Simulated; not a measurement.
# Cs2Sb3: what a guessed cell relaxes into, part 2 of 4

The task: take a trial cell of Cs2Sb3 to zero force and stress.

DFT PBE, scalar-relativistic, plane waves, PAW. The steps go on from the part before.

### Step 3. Rough relaxation on the coarse mesh

The input, input.yaml:

```yaml
crystal:
  lattice:
    - [5.26335015, 0.0, 0.0]
    - [0.0, 5.72577013, 5.72577013]
    - [0.0, -5.72577013, 5.72577013]
  atoms:
    - { symbol: Cs, position: [0.0, 0.0, 0.0] }
    - { symbol: Cs, position: [0.5, 0.5, 0.5] }
    - { symbol: Sb, position: [0.0, 0.305, 0.695] }
    - { symbol: Sb, position: [0.0, 0.695, 0.305] }
    - { symbol: Sb, position: [0.5, 0.805, 0.805] }
basis:
  ecutwfc: 420
kpoints:
  mp_grid: { grid: [4, 2, 2] }
hamiltonian:
  xc: pbe
scf:
  occupations: { method: gaussian, width: 0.1 }
  lower_state_search: "off"
output:
  forces: true
  stress: true
  eigenvalues: true
relax:
  adjacent_minimum: "off"
  f_tol: 0.04
  max_steps: 70
  cell: { stress_tol: 0.4 }
```

Launch:

```console
> dft run input.yaml --threads 1 --pin off --max-ram 2560MiB --backend cpu --events-out ev --progress --plain --runs-dir out
```

The program printed:

```text
Warning: RAYON_NUM_THREADS=1 ignored (pool sized by the plan → 1); use --threads N
Engine: dft, aarch64-unknown-linux-gnu
Pseudopotentials: kind: paw
Pseudopotential: Cs, paw, valence charge 9, recommended cutoff 420 eV (normal), Cs.paw
Pseudopotential: Sb, paw, valence charge 15, recommended cutoff 420 eV (normal), Sb.paw
Functional definition: PBE
  parameter kappa = 0.804
  parameter beta = 0.06672455060314922
  exchange = pbe_x(kappa = kappa, mu = beta*pi^2/3)
  correlation = pbe_c(beta = beta)
Crystal: 5 atoms, lattice volume = 345.112 Å³
Basis set: ecut = 420 eV, 6737 PW (Γ), exchange–correlation on 72×120×120 points (8 copies of the dense FFT grid, shifted against one another)
Bands: 38, of which v1, the nominal top of the filled ones, is band 32 counted from 1 (31 counted from 0)
Symmetry: 4 space group operations
Space group: Amm2 (ITA 38), of the structure as read, at distance tolerance 7.0e-5 Å
k-points: 9 of 16
Non-local potential: Cs, projectors of the file, l = 0: 3, l = 1: 2, l = 2: 2, l = 3: 2
Non-local potential: Sb, projectors of the file, l = 0: 2, l = 1: 2, l = 2: 2, l = 3: 2
PAW form: soft (Blöchl's): semilocal exchange-correlation on the pseudo side does not see the compensation charge
PAW one-centre angular grid: Cs, 194 points (default); XC on 64 Gauss nodes
PAW one-centre angular grid: Sb, 590 points (default); XC on 64 Gauss nodes
Initial density: superposition of atomic densities (neutral atoms: chi_scale 0, normalization atom), corrected by the library's trained network
Initial wavefunctions: pseudopotential atomic-orbital guess
Functional: x = pbe(κ = 0.804, μ = 0.2195149727645171), c = pbe(β = 0.06672455060314922)
SCF iter   1: F=—  HF=-30789.725808 eV  |F-HF|=—  |Δ(HF+E_count)|=         —  Δρ=4.06e-3  dr2=3.23e-1  ethr=1.77e-3  ⟨swp⟩=11.3  Hψ=1655  notcnv=0
preconditioner: auto → LDOS  [metal: Δε(μ)=0.018 eV  Ē_g=7.239 eV  σ=0.100 eV  W_gap=0.10  n_scr=46 (ndim 8)  ℏωp=10.8 eV  f_vac=0.243  D(μ)=16.38/eV (n_scr^D=144)  β→1.0]
SCF iter   2: F=—  HF=-30789.715314 eV  |F-HF|=—  |Δ(HF+E_count)|=   1.05e-2  Δρ=2.77e-3  dr2=3.81e-2  ethr=5.13e-4  ⟨swp⟩=2.0  Hψ=440  notcnv=0  defer=1
SCF iter   3: F=—  HF=-30789.712126 eV  |F-HF|=—  |Δ(HF+E_count)|=   3.19e-3  Δρ=1.13e-3  dr2=9.12e-3  ethr=6.05e-5  ⟨swp⟩=2.0  Hψ=477  notcnv=0  defer=1
SCF iter   4: F=—  HF=-30789.711475 eV  |F-HF|=—  |Δ(HF+E_count)|=   6.51e-4  Δρ=3.30e-4  dr2=1.16e-3  ethr=1.45e-5  ⟨swp⟩=1.0  Hψ=341  notcnv=0  defer=1
SCF iter   5: F=—  HF=-30789.711539 eV  |F-HF|=—  |Δ(HF+E_count)|=   6.41e-5  Δρ=1.39e-4  dr2=1.78e-4  ethr=1.85e-6  ⟨swp⟩=1.9  Hψ=434  notcnv=0  defer=1
SCF iter   6: F=—  HF=-30789.711536 eV  |F-HF|=—  |Δ(HF+E_count)|=   2.78e-6  Δρ=7.24e-5  dr2=6.82e-5  ethr=2.83e-7  ⟨swp⟩=2.0  Hψ=456  notcnv=0  defer=1
SCF iter   7: F=—  HF=-30789.711514 eV  |F-HF|=—  |Δ(HF+E_count)|=   2.22e-5  Δρ=3.52e-5  dr2=1.20e-5  ethr=1.08e-7  ⟨swp⟩=2.2  Hψ=529  notcnv=0  defer=1
SCF iter   8: F=—  HF=-30789.711514 eV  |F-HF|=—  |Δ(HF+E_count)|=   3.62e-8  Δρ=1.35e-5  dr2=1.56e-6  ethr=1.91e-8  ⟨swp⟩=2.0  Hψ=449  notcnv=0  defer=1
SCF iter   9: F=—  HF=-30789.711514 eV  |F-HF|=—  |Δ(HF+E_count)|=   1.11e-8  Δρ=6.72e-6  dr2=4.27e-7  ethr=2.48e-9  ⟨swp⟩=2.8  Hψ=716  notcnv=0  defer=1
SCF iter  10: F=-30789.711514 eV  HF=-30789.711514 eV  |F-HF|=1.69e-8  |Δ(HF+E_count)|=   2.51e-8  Δρ=2.23e-6  dr2=3.80e-8  ethr=1.59e-10  ⟨swp⟩=6.6  Hψ=1655  notcnv=0
SCF 1 converged in 10 iterations: F = -30789.711514 eV  dr2 = 3.80e-8
relax step   1: F+E_penalty+E_count = -30789.71151350 eV  Δ(F+E_penalty+E_count) = +0.000e0 eV  max|allowed force component| = 7.589e-1 eV/Å  Δτ_max = 0.0000 Å  P = +0.600 GPa  Ω = 345.112 Å³  (10 SCF iters, dr2 threshold 1.00e-7 eV, accepted)
Crystal: 5 atoms, lattice volume = 344.421 Å³
Basis set: ecut = 420 eV, 6677 PW (Γ), exchange–correlation on 72×120×120 points (8 copies of the dense FFT grid, shifted against one another)
Initial density: handed on by an earlier stage of this run
Initial wavefunctions: those handed on with the density
SCF iter   1: F=—  HF=-30790.138333 eV  |F-HF|=—  |Δ(HF+E_count)|=         —  Δρ=9.05e-3  dr2=2.04e0  ethr=3.10e-3  ⟨swp⟩=9.4  Hψ=1388  notcnv=0
preconditioner: auto → LDOS  [metal: Δε(μ)=0.023 eV  Ē_g=7.201 eV  σ=0.100 eV  W_gap=0.13  n_scr=46 (ndim 8)  ℏωp=10.8 eV  f_vac=0.218  D(μ)=15.02/eV (n_scr^D=128)  β→1.0]
SCF iter   2: F=—  HF=-30790.048728 eV  |F-HF|=—  |Δ(HF+E_count)|=   8.96e-2  Δρ=2.76e-3  dr2=4.17e-2  ethr=3.10e-3  ⟨swp⟩=2.2  Hψ=441  notcnv=0
SCF iter   3: F=—  HF=-30790.047120 eV  |F-HF|=—  |Δ(HF+E_count)|=   1.61e-3  Δρ=1.60e-3  dr2=1.68e-2  ethr=6.63e-5  ⟨swp⟩=2.0  Hψ=682  notcnv=0  defer=1
SCF iter   4: F=—  HF=-30790.045037 eV  |F-HF|=—  |Δ(HF+E_count)|=   2.08e-3  Δρ=4.23e-4  dr2=2.45e-3  ethr=2.67e-5  ⟨swp⟩=1.1  Hψ=342  notcnv=0  defer=1
SCF iter   5: F=—  HF=-30790.045076 eV  |F-HF|=—  |Δ(HF+E_count)|=   3.97e-5  Δρ=1.72e-4  dr2=2.78e-4  ethr=3.89e-6  ⟨swp⟩=2.7  Hψ=450  notcnv=0  defer=1
SCF iter   6: F=—  HF=-30790.045075 eV  |F-HF|=—  |Δ(HF+E_count)|=   1.42e-6  Δρ=8.11e-5  dr2=5.59e-5  ethr=4.41e-7  ⟨swp⟩=2.1  Hψ=505  notcnv=0  defer=1
SCF iter   7: F=—  HF=-30790.045066 eV  |F-HF|=—  |Δ(HF+E_count)|=   8.98e-6  Δρ=3.60e-5  dr2=7.83e-6  ethr=8.87e-8  ⟨swp⟩=2.0  Hψ=628  notcnv=0  defer=1
SCF iter   8: F=—  HF=-30790.045066 eV  |F-HF|=—  |Δ(HF+E_count)|=   1.62e-7  Δρ=1.07e-5  dr2=1.19e-6  ethr=1.24e-8  ⟨swp⟩=2.0  Hψ=633  notcnv=0  defer=1
SCF iter   9: F=-30790.045066 eV  HF=-30790.045066 eV  |F-HF|=7.47e-8  |Δ(HF+E_count)|=   1.31e-7  Δρ=3.96e-6  dr2=1.57e-7  ethr=7.94e-10  ⟨swp⟩=9.1  Hψ=1474  notcnv=0
SCF 2 converged in 9 iterations: F = -30790.045066 eV  dr2 = 1.57e-7
relax step   2: F+E_penalty+E_count = -30790.04506579 eV  Δ(F+E_penalty+E_count) = -3.336e-1 eV  max|allowed force component| = 5.794e-1 eV/Å  Δτ_max = 0.1980 Å  P = +0.176 GPa  Ω = 344.421 Å³  energy of the carried Pulay correction = +3.227e-5 eV  (9 SCF iters, dr2 threshold 5.00e-7 eV, accepted)
Crystal: 5 atoms, lattice volume = 343.460 Å³
Basis set: ecut = 420 eV, 6699 PW (Γ), exchange–correlation on 72×120×120 points (8 copies of the dense FFT grid, shifted against one another)
iter 1 solved again at ethr=1.25e-3 eV; its pass at ethr=3.10e-3 eV (dr2=7.87e-1 eV) is discarded
SCF iter   1: F=—  HF=-30790.437421 eV  |F-HF|=—  |Δ(HF+E_count)|=         —  Δρ=6.19e-3  dr2=7.93e-1  ethr=1.25e-3  ⟨swp⟩=1.0  Hψ=1794  notcnv=0
preconditioner: auto → LDOS  [metal: Δε(μ)=0.036 eV  Ē_g=7.215 eV  σ=0.100 eV  W_gap=0.20  n_scr=46 (ndim 8)  ℏωp=10.8 eV  f_vac=0.205  D(μ)=12.17/eV (n_scr^D=92)  β→1.0]
SCF iter   2: F=—  HF=-30790.394584 eV  |F-HF|=—  |Δ(HF+E_count)|=   4.28e-2  Δρ=2.80e-3  dr2=4.58e-2  ethr=1.25e-3  ⟨swp⟩=3.0  Hψ=508  notcnv=0
SCF iter   3: F=—  HF=-30790.385398 eV  |F-HF|=—  |Δ(HF+E_count)|=   9.19e-3  Δρ=1.07e-3  dr2=6.39e-3  ethr=7.26e-5  ⟨swp⟩=2.0  Hψ=681  notcnv=0
SCF iter   4: F=—  HF=-30790.383775 eV  |F-HF|=—  |Δ(HF+E_count)|=   1.62e-3  Δρ=2.45e-4  dr2=7.58e-4  ethr=1.01e-5  ⟨swp⟩=2.0  Hψ=626  notcnv=0
SCF iter   5: F=—  HF=-30790.383795 eV  |F-HF|=—  |Δ(HF+E_count)|=   2.02e-5  Δρ=1.11e-4  dr2=1.45e-4  ethr=1.20e-6  ⟨swp⟩=2.0  Hψ=429  notcnv=0
SCF iter   6: F=—  HF=-30790.383767 eV  |F-HF|=—  |Δ(HF+E_count)|=   2.85e-5  Δρ=3.15e-5  dr2=8.40e-6  ethr=2.30e-7  ⟨swp⟩=2.1  Hψ=402  notcnv=0
SCF iter   7: F=—  HF=-30790.383766 eV  |F-HF|=—  |Δ(HF+E_count)|=   7.51e-7  Δρ=1.32e-5  dr2=1.15e-6  ethr=1.33e-8  ⟨swp⟩=2.0  Hψ=634  notcnv=0
SCF iter   8: F=-30790.383766 eV  HF=-30790.383766 eV  |F-HF|=6.98e-8  |Δ(HF+E_count)|=   1.01e-7  Δρ=4.30e-6  dr2=1.64e-7  ethr=7.94e-10  ⟨swp⟩=8.6  Hψ=1543  notcnv=0
SCF 3 converged in 8 iterations: F = -30790.383766 eV  dr2 = 1.64e-7
relax step   3: F+E_penalty+E_count = -30790.38376584 eV  Δ(F+E_penalty+E_count) = -3.387e-1 eV  max|allowed force component| = 5.992e-1 eV/Å  Δτ_max = 0.1955 Å  P = -0.220 GPa  Ω = 343.460 Å³  energy of the carried Pulay correction = +7.728e-5 eV  (8 SCF iters, dr2 threshold 5.00e-7 eV, accepted)
[... from here on, the SCF cycles and remarks between the steps are left out ...]
relax step   4: F+E_penalty+E_count = -30790.84018813 eV  Δ(F+E_penalty+E_count) = -4.564e-1 eV  max|allowed force component| = 7.416e-1 eV/Å  Δτ_max = 0.1960 Å  P = -0.703 GPa  Ω = 341.250 Å³  energy of the carried Pulay correction = +1.812e-4 eV  (7 SCF iters, dr2 threshold 5.00e-7 eV, accepted)
relax step   5: F+E_penalty+E_count = -30791.44590504 eV  Δ(F+E_penalty+E_count) = -6.057e-1 eV  max|allowed force component| = 1.051e0 eV/Å  Δτ_max = 0.1935 Å  P = -1.209 GPa  Ω = 337.345 Å³  energy of the carried Pulay correction = +3.666e-4 eV  (7 SCF iters, dr2 threshold 5.00e-7 eV, accepted)
relax step   6: F+E_penalty+E_count = -30792.32037619 eV  Δ(F+E_penalty+E_count) = -8.745e-1 eV  max|allowed force component| = 1.371e0 eV/Å  Δτ_max = 0.1971 Å  P = -1.695 GPa  Ω = 330.423 Å³  energy of the carried Pulay correction = +7.004e-4 eV  (8 SCF iters, dr2 threshold 5.00e-7 eV, accepted)
relax step   7: F+E_penalty+E_count = -30793.28945224 eV  Δ(F+E_penalty+E_count) = -9.691e-1 eV  max|allowed force component| = 1.423e0 eV/Å  Δτ_max = 0.1946 Å  P = -1.823 GPa  Ω = 322.104 Å³  energy of the carried Pulay correction = +1.111e-3 eV  (8 SCF iters, dr2 threshold 5.00e-7 eV, accepted)
relax step   8: F+E_penalty+E_count = -30794.19283475 eV  Δ(F+E_penalty+E_count) = -9.034e-1 eV  max|allowed force component| = 1.403e0 eV/Å  Δτ_max = 0.1973 Å  P = -1.297 GPa  Ω = 313.314 Å³  energy of the carried Pulay correction = +1.556e-3 eV  (8 SCF iters, dr2 threshold 5.00e-7 eV, accepted)
relax step   9: F+E_penalty+E_count = -30794.88894109 eV  Δ(F+E_penalty+E_count) = -6.961e-1 eV  max|allowed force component| = 1.027e0 eV/Å  Δτ_max = 0.1945 Å  P = -0.757 GPa  Ω = 305.541 Å³  energy of the carried Pulay correction = +1.959e-3 eV  (7 SCF iters, dr2 threshold 5.00e-7 eV, accepted)
relax step  10: F+E_penalty+E_count = -30795.34815241 eV  Δ(F+E_penalty+E_count) = -4.592e-1 eV  max|allowed force component| = 1.080e0 eV/Å  Δτ_max = 0.2000 Å  P = -0.054 GPa  Ω = 297.541 Å³  energy of the carried Pulay correction = +2.385e-3 eV  (7 SCF iters, dr2 threshold 5.00e-7 eV, accepted)
relax step  11: F+E_penalty+E_count = -30795.77538674 eV  Δ(F+E_penalty+E_count) = -4.272e-1 eV  max|allowed force component| = 4.995e-1 eV/Å  Δτ_max = 0.1940 Å  P = -0.812 GPa  Ω = 292.513 Å³  energy of the carried Pulay correction = +2.658e-3 eV  (7 SCF iters, dr2 threshold 5.00e-7 eV, accepted)
relax step  12: F+E_penalty+E_count = -30796.01728165 eV  Δ(F+E_penalty+E_count) = -2.419e-1 eV  max|allowed force component| = 3.617e-1 eV/Å  Δτ_max = 0.2000 Å  P = -0.512 GPa  Ω = 282.680 Å³  energy of the carried Pulay correction = +3.204e-3 eV  (7 SCF iters, dr2 threshold 5.00e-7 eV, accepted)
relax step  13: F+E_penalty+E_count = -30796.13932022 eV  Δ(F+E_penalty+E_count) = -1.220e-1 eV  max|allowed force component| = 5.467e-2 eV/Å  Δτ_max = 0.2000 Å  P = -0.132 GPa  Ω = 270.622 Å³  energy of the carried Pulay correction = +3.898e-3 eV  (7 SCF iters, dr2 threshold 5.00e-7 eV, accepted)
relax step  14: F+E_penalty+E_count = -30796.16582488 eV  Δ(F+E_penalty+E_count) = -2.650e-2 eV  max|allowed force component| = 9.712e-2 eV/Å  Δτ_max = 0.0934 Å  P = +0.222 GPa  Ω = 263.779 Å³  energy of the carried Pulay correction = +4.304e-3 eV  (6 SCF iters, dr2 threshold 5.00e-7 eV, accepted)
relax step  15: F+E_penalty+E_count = -30796.20216325 eV  Δ(F+E_penalty+E_count) = -3.634e-2 eV  max|allowed force component| = 1.792e-2 eV/Å  Δτ_max = 0.1224 Å  P = +0.199 GPa  Ω = 267.875 Å³  energy of the carried Pulay correction = +4.060e-3 eV  (7 SCF iters, dr2 threshold 5.00e-7 eV, accepted)
relax step  16: F+E_penalty+E_count = -30796.22205211 eV  Δ(F+E_penalty+E_count) = -1.989e-2 eV  max|allowed force component| = 6.029e-2 eV/Å  Δτ_max = 0.1417 Å  P = +0.102 GPa  Ω = 275.219 Å³  energy of the carried Pulay correction = +3.630e-3 eV  (9 SCF iters, accepted)
relax step  17: F+E_penalty+E_count = -30796.22446408 eV  Δ(F+E_penalty+E_count) = -2.412e-3 eV  max|allowed force component| = 5.408e-2 eV/Å  Δτ_max = 0.0541 Å  P = -0.044 GPa  Ω = 277.667 Å³  energy of the carried Pulay correction = +3.489e-3 eV  (6 SCF iters, dr2 threshold 2.27e-7 eV, accepted)
relax step  18: F+E_penalty+E_count = -30796.22512346 eV  Δ(F+E_penalty+E_count) = -6.594e-4 eV  max|allowed force component| = 1.155e-2 eV/Å  Δτ_max = 0.0191 Å  P = -0.022 GPa  Ω = 276.704 Å³  energy of the carried Pulay correction = +3.545e-3 eV  (6 SCF iters, dr2 threshold 1.83e-7 eV, accepted)
Basis set: ecut = 420 eV, 5423 PW (Γ), exchange–correlation on 72×100×100 points (8 copies of the dense FFT grid, shifted against one another)
Initial wavefunctions: pseudopotential atomic-orbital guess (no wavefunctions were taken with the density)
iter 1 solved again at ethr=5.99e-7 eV; its pass at ethr=3.10e-3 eV (dr2=3.78e-4 eV) is discarded
SCF iter   1: F=—  HF=-30796.223135 eV  |F-HF|=—  |Δ(HF+E_count)|=         —  Δρ=7.95e-5  dr2=1.92e-6  ethr=5.99e-7  ⟨swp⟩=3.3  Hψ=2462  notcnv=0
preconditioner: auto → LDOS  [metal: Δε(μ)=0.013 eV  Ē_g=8.556 eV  σ=0.100 eV  W_gap=0.08  n_scr=44 (ndim 8)  ℏωp=12.0 eV  f_vac=0.199  D(μ)=4.26/eV (n_scr^D=22)  β→1.0]
SCF iter   2: F=—  HF=-30796.223220 eV  |F-HF|=—  |Δ(HF+E_count)|=   8.51e-5  Δρ=4.32e-6  dr2=6.63e-8  ethr=3.05e-9  ⟨swp⟩=2.8  Hψ=634  notcnv=0
SCF iter   3: F=—  HF=-30796.223220 eV  |F-HF|=—  |Δ(HF+E_count)|=   9.07e-9  Δρ=2.69e-6  dr2=3.45e-8  ethr=5.08e-12  ⟨swp⟩=10.3  Hψ=1811  notcnv=0
SCF iter   4: F=-30796.223220 eV  HF=-30796.223220 eV  |F-HF|=6.33e-10  |Δ(HF+E_count)|=   1.09e-8  Δρ=5.26e-7  dr2=8.99e-10  ethr=5.08e-12  ⟨swp⟩=4.0  Hψ=1471  notcnv=0
SCF 19 converged in 4 iterations: F = -30796.223220 eV  dr2 = 8.99e-10
relax step  19: F+E_penalty+E_count = -30796.22322041 eV  Δ(F+E_penalty+E_count) = +1.903e-3 eV  max|allowed force component| = 1.151e-2 eV/Å  Δτ_max = 0.0000 Å  P = -0.024 GPa  Ω = 276.704 Å³  stress off target by 4.50e-2 GPa  SCF on the basis re-selected at this cell (its energy is not comparable with the rows above)  (4 SCF iters)
basis re-selected at this cell: Δ(F+E_penalty+E_count) = +1.903e-3 eV, ΔP = -0.002 GPa vs the last step (what re-selecting the basis moved, of the pressure what is left beyond the Pulay correction that the steps carried, after the strain that the cell walked since its last selection, with what the two solves' SCF thresholds leave and, on support functions, any second-order correction that the steps lacked; it is no measure of the basis error at this ecutwfc). The dense FFT grid was sized anew with the basis: this SCF ran on 36×50×50 points, the steps before it on 36×60×60, so part of this shift can come from that change (see relax.cell in the input reference). This SCF's stress stands 4.50e-2 GPa from its target on what of the cell is left free (relax.cell.stress_tol is 4.00e-1 GPa) and its largest allowed force component is 1.15e-2 eV/Å (relax.f_tol is 4.00e-2 eV/Å): within both
SCF converged after 4 iterations
Free energy (F): -30796.223220 eV
Harris-Foulkes:  -30796.223220 eV  (|F-HF|=6.33e-10)
Internal energy: -30796.201915 eV  (E = F + TS)
E sigma→0 (E₀):  -30796.212568 eV
Entropy (-TS):   -0.021305 eV (-4.261 meV/atom)
Fermi energy:    4.435646 eV
--- Per-component energies (eV) ---
  E_band       = -843.765110
  E_kinetic    = 904.418634
  E_local      = -8265.148904  (includes V_loc(G=0)·N_el)
  E_nonlocal   = 1146.829896
  E_hartree    = 3717.866676
  E_xc         = -762.774760
  E_vxc        = -539.976952  (∫ρ·V_xc dr)
  E_paw        = -23859.844746  (= ΣΔE_a)
  E_vpaw       = -1525.623214  (= ΣTr[D̂ρ^β])
  E_aug_tail   = -0.000007  (compensation charges beyond the density's cutoff)
  E_ewald      = -3677.548704
  E_smearing   = -0.021305  (= −TS)
  E_closure    = 0.000000  (closes the sum)
  Σ components = -30796.223220   (vs F -30796.223220, Δ=0.00e0)
--- Forces (eV/Å), atoms counted from 1 ---
  atom   1  Cs     0.00000000     0.00000000     0.00181969
  atom   2  Cs     0.00000000     0.00000000     0.01151248
  atom   3  Sb    -0.00000000     0.00033575    -0.00933007
  atom   4  Sb     0.00000000    -0.00033575    -0.00933007
  atom   5  Sb     0.00000000     0.00000000     0.00531897
  max |Σ_I F_I| component: 9.00e-6 eV/Å
--- Stress (GPa, compression-positive) ---
        0.004612       0.000000       0.000000
        0.000000      -0.044980       0.000000
        0.000000       0.000000      -0.032298
  P = ⅓ Tr σ = -0.0242 GPa (-0.242 kbar)
--- Band table (eV; the first three rows and the last of 9) ---
  k-point 0: bands = ["-24.2485", "-24.1809", "-24.1001", "-24.0700", "-24.0595", "-24.0422", "-24.0233", "-24.0155", "-23.9896", "-23.9723", "-23.9525", "-23.9106", "-23.8919", "-23.8514", "-23.8222", "-18.2465", "-17.7304", "-6.3510", "-5.1040", "-5.0340", "-5.0171", "-4.6619", "-4.6319", "-4.5943", "-3.1092", "-2.5491", "1.0550", "1.9431", "2.8494", "3.6268", "4.1714", "4.5516", "5.2288", "6.3168", "6.6401", "6.8135", "6.9073", "7.7643"]
  k-point 1: bands = ["-24.2485", "-24.1809", "-24.1001", "-24.0700", "-24.0595", "-24.0422", "-24.0233", "-24.0155", "-23.9896", "-23.9723", "-23.9525", "-23.9106", "-23.8919", "-23.8514", "-23.8222", "-18.2464", "-17.7304", "-6.4092", "-5.0889", "-5.0312", "-5.0187", "-4.6668", "-4.5952", "-4.5528", "-3.0658", "-2.5719", "1.0308", "2.1284", "2.6878", "3.4170", "4.2138", "4.4865", "5.0313", "5.7636", "6.7262", "7.1170", "7.5676", "7.7292"]
  k-point 2: bands = ["-24.2485", "-24.1809", "-24.1001", "-24.0700", "-24.0595", "-24.0422", "-24.0233", "-24.0155", "-23.9896", "-23.9723", "-23.9525", "-23.9106", "-23.8919", "-23.8514", "-23.8222", "-18.2464", "-17.7303", "-6.4538", "-5.1335", "-5.0315", "-4.9885", "-4.6861", "-4.5925", "-4.4604", "-2.9417", "-2.6338", "1.0066", "2.0121", "2.4136", "3.4591", "4.1688", "4.4399", "5.2548", "6.5064", "6.7399", "6.8907", "7.2082", "8.0660"]
  k-point 8: bands = ["-24.2485", "-24.1902", "-24.0962", "-24.0864", "-24.0425", "-24.0410", "-24.0136", "-24.0090", "-23.9933", "-23.9891", "-23.9498", "-23.9101", "-23.8868", "-23.8540", "-23.8193", "-18.2434", "-17.7268", "-5.7852", "-5.1427", "-5.1073", "-5.0757", "-4.8261", "-4.7091", "-4.3918", "-4.0303", "-2.7939", "1.6121", "2.0594", "2.5813", "2.6981", "4.4264", "5.4763", "6.4249", "6.8953", "6.9522", "7.4136", "7.5170", "7.5506"]
--- Relaxed structure (18 steps of the walk, 18 accepted, 1 SCFs on fresh bases) ---
  F+E_penalty+E_count = -30796.22322041 eV   max|allowed force component| = 1.151e-2 eV/Å   (the final SCF, on the basis selected at the relaxed cell)
  cell:  # Å, volume = 276.7037 Å³
    - [5.3155313878599495, 0.0, 0.0]
    - [0.0, 4.339294702600103, 5.9981752571987945]
    - [0.0, -4.339294702600103, 5.9981752571987945]
  atoms:
    - { symbol: Cs, position: [-9.147833079218738e-37, -0.06021245422295928, -0.06021245422295928] }
    - { symbol: Cs, position: [0.5, 0.3851213740255872, 0.3851213740255872] }
    - { symbol: Sb, position: [-9.147833079218738e-37, 0.47589647866974416, 0.791905293022489] }
    - { symbol: Sb, position: [3.659133231687495e-36, 0.791905293022489, 0.47589647866974416] }
    - { symbol: Sb, position: [0.5, 0.7122893085051386, 0.7122893085051386] }
```

Wall time 5.9 min (1 thread of Arm Neoverse N1, shared host); peak memory 0.5 GiB.

The steps of the relaxation:

```
step  energy from step 1 (eV/cell)  largest force component (eV/Å)  pressure (GPa)  volume (Å³)
   1                        0.0000                          0.7589            0.60       345.11
   2                       -0.3336                          0.5794            0.18       344.42
   3                       -0.6723                          0.5992           -0.22       343.46
   4                       -1.1287                          0.7416           -0.70       341.25
   5                       -1.7344                          1.0511           -1.21       337.35
   6                       -2.6089                          1.3709           -1.69       330.42
   7                       -3.5779                          1.4229           -1.82       322.10
   8                       -4.4813                          1.4035           -1.30       313.31
   9                       -5.1774                          1.0275           -0.76       305.54
  10                       -5.6366                          1.0798           -0.05       297.54
  11                       -6.0639                          0.4995           -0.81       292.51
  12                       -6.3058                          0.3617           -0.51       282.68
  13                       -6.4278                          0.0547           -0.13       270.62
  14                       -6.4543                          0.0971            0.22       263.78
  15                       -6.4906                          0.0179            0.20       267.88
  16                       -6.5105                          0.0603            0.10       275.22
  17                       -6.5130                          0.0541           -0.04       277.67
  18                       -6.5136                          0.0115           -0.02       276.70
  19                       -6.5117                          0.0115           -0.02       276.70
```

Step 1 is the start. Step 19 repeats the geometry before it on a plane-wave basis chosen anew for that cell, so its energy need not be comparable with the rows above.

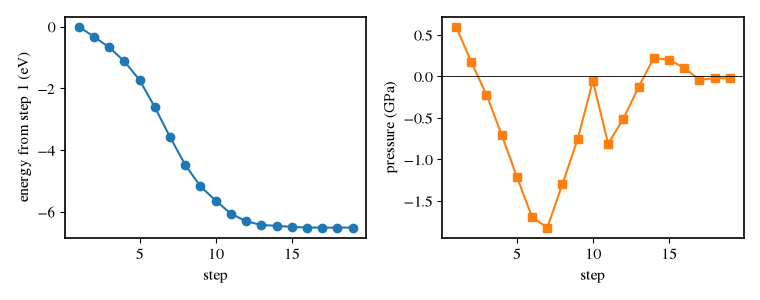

Energy and pressure along the relaxation.

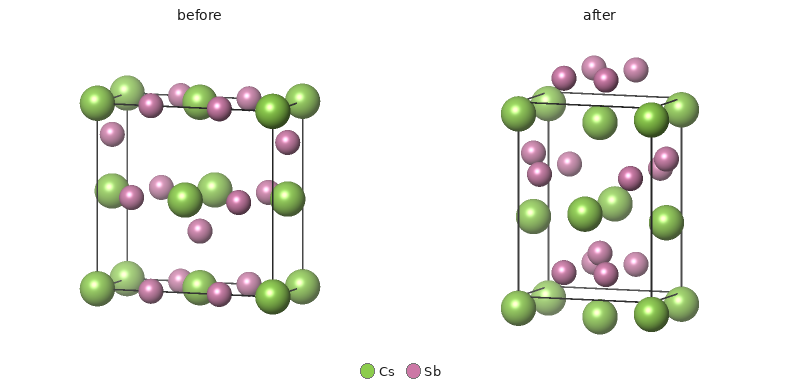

Before and after, at one scale.

Lengths and angles in the start's conventional setting:

|  | before | after | change |
| --- | --- | --- | --- |
| a (Å) | 5.263 | 5.316 | +1.0 % |
| b (Å) | 11.452 | 8.679 | -24.2 % |
| c (Å) | 11.452 | 11.996 | +4.8 % |
| volume (Å³/atom) | 69.02 | 55.34 | -19.8 % |
| shortest distance (Å) | 3.451 | 2.743 | -20.5 % |
| space group (0.01 Å) | Amm2 | Amm2 | same |

Forces and stress were held to the start's 4 operations: a distortion of lower symmetry was not tested.

(Continued in part 3 of 4.)
